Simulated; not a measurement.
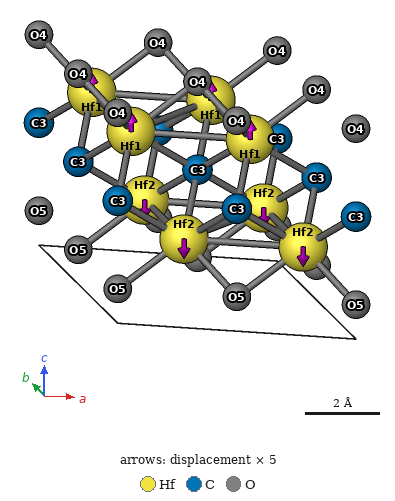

A relaxation of a slab of composition Hf2CO2 (coarse preliminary run). The starting structure is drawn; purple arrows show the displacements (the part carried along by the change of the cell is left out), 5 times their true length.

Style: ball-and-stick. Shown: the 2 × 2 repeat of the cell, outlined in the plane, without the vacuum, slightly off an axis.

All numbers below come from an electronic-structure code, DFT PBE+D3(BJ), scalar-relativistic, plane waves, PAW. Set-up: plane-wave cutoff 420 eV; k-point mesh 9 × 9 × 1; occupations gaussian; smearing width 0.1 eV; no spin polarisation; cell and atoms relaxed; force threshold 0.05 eV/Å; at most 80 steps.

**Which element moves most?**

Hafnium: up to 0.12 Å, against 0.01 Å for oxygen.

**What happened in the run?**

The largest moves relative to the cell and the layer's centre, 0.12 Å, are those of Hf1 and Hf2. Hf1 goes along the normal (+c). By element the largest moves are Hf 0.12 Å, O 0.01 Å. C stays in place. In the plane the drawn cell goes a 6.631 → 6.331 Å (−4.5 %), b 6.631 → 6.331 Å (−4.5 %). Some distances before and after: Hf1–Hf1 3.316 → 3.165 Å, Hf1–Hf2 3.289 → 3.439 Å, Hf1–O4 2.270 → 2.129 Å. Bond angles that change, for instance: Hf1–C3–Hf2 89.5° → 94.7°, Hf1–C3–Hf1 90.5° → 85.3°, Hf1–O4–Hf1 93.8° → 96.0°. Over 6 accepted moves (8 points after the start) the energy falls by 0.918 eV per cell of the calculation. The largest force component goes from 3.2 to 0.0005 eV/Å. The SCF was repeated twice at an unchanged geometry on a basis and grid sized afresh for the cell, which shifted the energy by 11.3 meV per cell of the calculation at most.

Timing: the PBE+D3(BJ) cell relaxation behind this (5 atoms in its input) needed 1.7 min of wall time on one thread (processor not recorded). The program was a development build.
